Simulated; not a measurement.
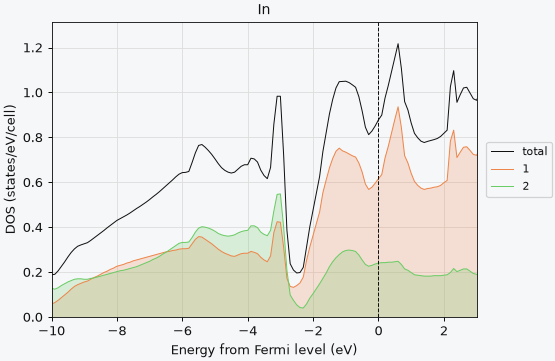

Density of states. Energies are counted from the Fermi level. The partial curves are projected on Löwdin-orthogonalised atomic shells.

Calculation on In, space group P6_3/mmc (No. 194), 2 atoms in the cell, hcp type; a = 3.26 Å, b = 3.26 Å, c = 5.95 Å, α = 90.00°, β = 90.00°, γ = 120.00°.

DFT HSE06, scalar-relativistic, plane waves, PAW, no spin polarisation, 8×8×4 k mesh, 600 eV cutoff.

Assign each number in the legend. The candidates: In 5p, In 5s.

Answer. 1 is In 5p; 2 is In 5s.

What is the density of states at the Fermi level?

Answer. It is a metal. The density of states at the Fermi level is about 0.89 per eV and cell (mean within 0.25 eV), or 0.44 per atom.

Run time: the HSE06 single point behind this (2 atoms in its input) took 9.4 min on 4 threads (processor not recorded). The program was a development build.
